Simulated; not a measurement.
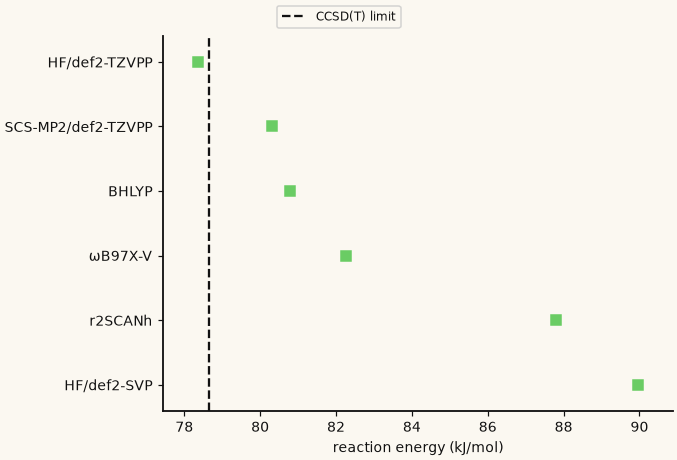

Electronic reaction energy of C₂H₇BFNO (CN(C)B(O)F) + H₂ ([H][H]) → C₂H₇BFN (CN(C)BF) + H₂O (O) (SMILES in brackets) at several levels (functionals in def2-TZVPP unless a basis is named), isolated molecules at PBE0-D4 triple-zeta geometries, minima by their frequencies, no zero-point or thermal terms. The line is frozen-core CCSD(T) at the basis limit (MP2 extrapolated from triple and quadruple zeta, plus CCSD(T) less MP2 in a smaller set). No dispersion term is added to BHLYP and r2SCANh. The distance of SCS-MP2/def2-TZVPP and HF/def2-SVP to the limit includes basis error.

**What do zero-point energy and temperature add?**

Zero-point change 14.8 kJ/mol; at 298.15 K and 1 bar the CCSD(T) limit plus thermal terms gives an enthalpy of reaction of 91.3 and a free energy of 83.7 kJ/mol (harmonic PBE0-D4 modes, ideal gas).

**Give the values.**

| level | kJ/mol | less CCSD(T) limit |
| --- | --- | --- |
| HF/def2-TZVPP | 78.4 | −0.3 |
| SCS-MP2/def2-TZVPP | 80.3 | 1.7 |
| BHLYP | 80.8 | 2.1 |
| ωB97X-V | 82.3 | 3.6 |
| r2SCANh | 87.8 | 9.2 |
| HF/def2-SVP | 90.0 | 11.3 |
| CCSD(T) limit | 78.7 | 0.0 |

Note: one conformer of each flexible molecule.
